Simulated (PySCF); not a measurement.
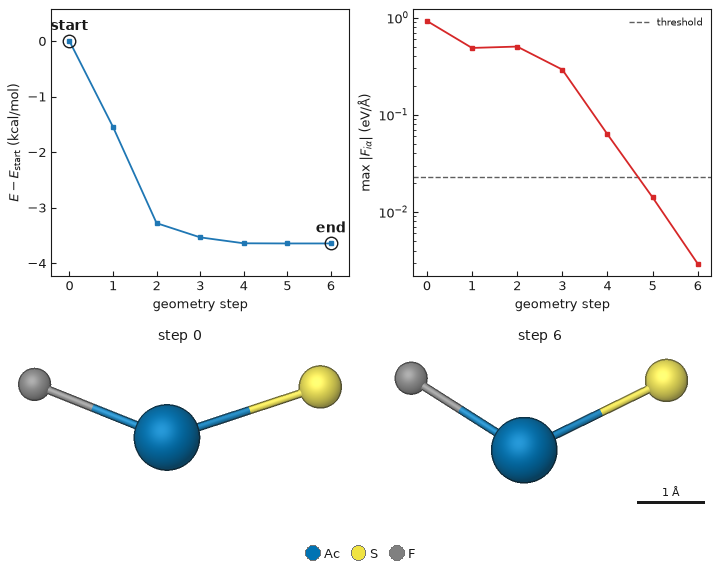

First and last geometry of a relaxation of AcSF, with the history of the run. A ball-and-stick model, seen from a free direction.

Level of theory: RKS PBE0, Ac Stuttgart RSC 1997 with ECP60, S def2-SVP, F def2-SVP; non-relativistic Hamiltonian with scalar-relativistic core potentials; density fitting in PySCF 2.14.0.

Input
```
mol = gto.M(atom='''
Ac    -0.12332     0.00000    -0.17955
S      2.15708     0.00000     0.84095
F     -2.15642     0.00000     0.73035''',
    basis={'Ac': 'Stuttgart RSC 1997', 'S': 'def2-SVP', 'F': 'def2-SVP'},
    ecp={'Ac': 'Stuttgart RSC 1997'},
    charge=0, spin=0)
mf = dft.RKS(mol, xc='PBE0')
mf.grids.atom_grid = (50, 194)  # f atoms: at least (60, 302), unpruned
mf = mf.density_fit()  # Ac AutoAux, S def2-universal-JKFIT, F def2-universal-JKFIT
mf.conv_tol = 1e-08; mf.max_cycle = 55
mf.kernel(dm0)
# quasi-Newton relaxation in Cartesian coordinates to a largest gradient under 0.00045 Eh/bohr, steps kept in the point group
```

Run as
```bash
OMP_NUM_THREADS=2 python run.py
```

> Read the history and describe the run.

It converged. F3 moves most after the best rigid fit: 0.27 Å. Largest moves by element: F 0.27 Å, S 0.24 Å, Ac 0.24 Å. Among the contacts that change: Ac1–F3 2.227 → 2.166 Å, Ac1–S2 2.498 → 2.506 Å. Among the angles between lasting bonds that change: S2–Ac1–F3 131.8° → 111.1°. Over 6 geometry steps the energy falls by 3.64 kcal/mol. The largest force component goes from 0.93 to 0.0029 eV/Å.

| step | E − E(0), kcal/mol | largest force component, eV/Å |
| --- | --- | --- |
| 0 | 0.00 | 0.9270 |
| 1 | -1.55 | 0.4881 |
| 2 | -3.28 | 0.5042 |
| 3 | -3.53 | 0.2922 |
| 4 | -3.64 | 0.0631 |
| 5 | -3.64 | 0.0141 |
| 6 | -3.64 | 0.0029 |

Timing: the PySCF run behind this (3 atoms in its input) needed 35 s (wall time) on 2 threads of Intel Xeon Platinum 8488C (Sapphire Rapids). The host was shared, so the time is rough.
